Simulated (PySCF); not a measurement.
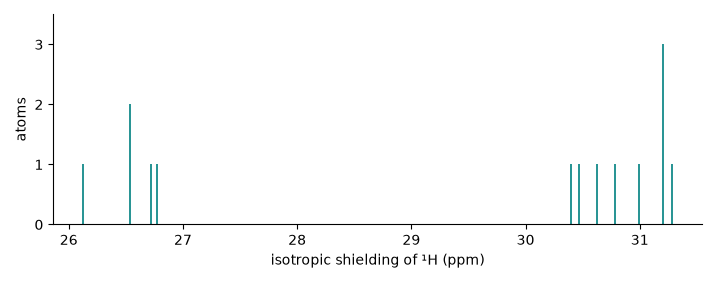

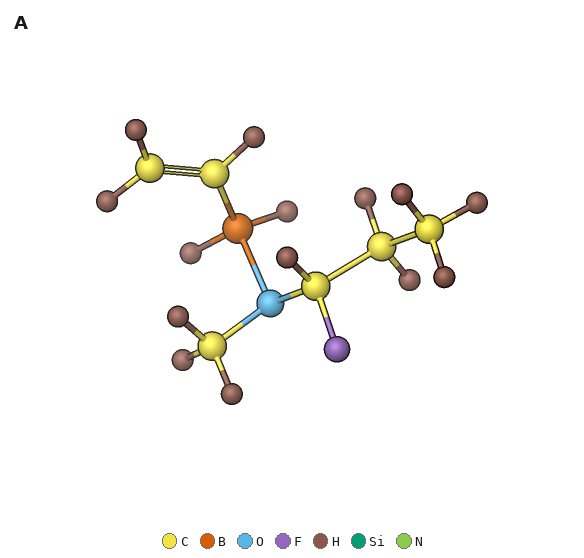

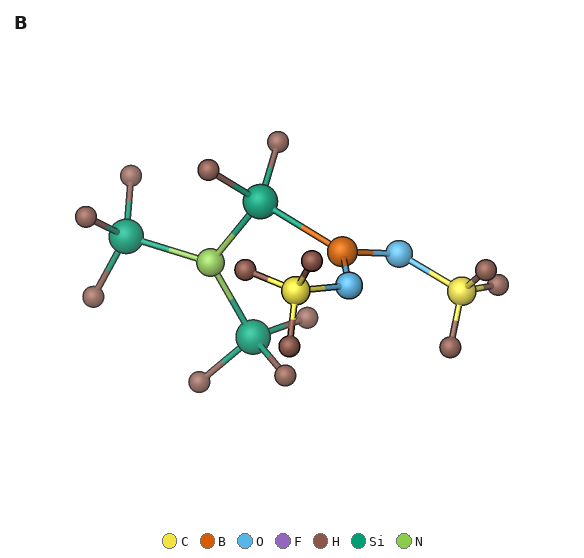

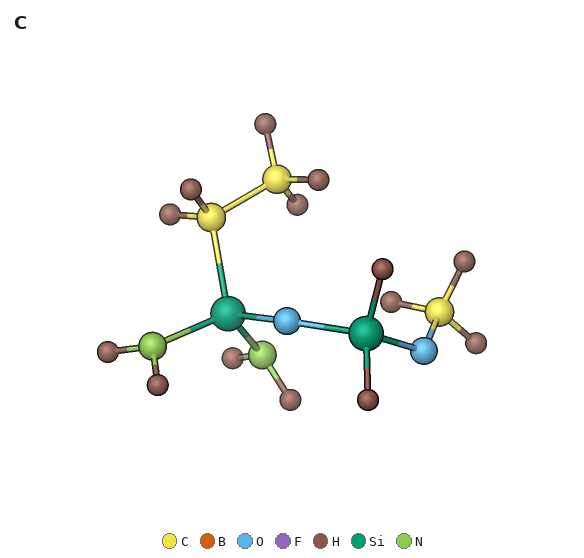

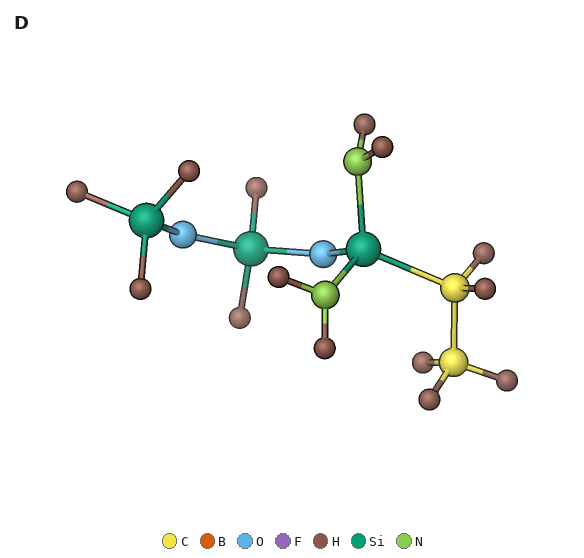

The sticks are computed shieldings of one of the molecules, for one fixed geometry (GFN2-xTB) with near-equal lines merged to their mean. Low shielding means a high chemical shift. Method: GIAO PBE0/pcSseg-1 NMR shielding, non-relativistic, gas phase (PySCF 2.14.0).

Which molecule gives this pattern?

D, `CC[Si](N)(N)O[SiH2]O[SiH3]`. Its 14 H atoms give lines at 26.12, 26.54 (2 atoms), 26.72, 26.77, 30.40, 30.47, 30.63, 30.79, 30.99, 31.20 (3 atoms), 31.29 ppm.

The geometry is semi-empirical. Around B, Si such bond lengths and angles can be off by a tenth of an ångström or more and by several degrees, and values that hang on the shape move with them.

Cost: 4 timed runs behind this (PBE0/pcSseg-1 NMR shielding; inputs of 23 atoms) needed 88 s to 2.3 min of wall time each, on one thread of Arm Neoverse N1. The hosts were shared, so the times are rough.
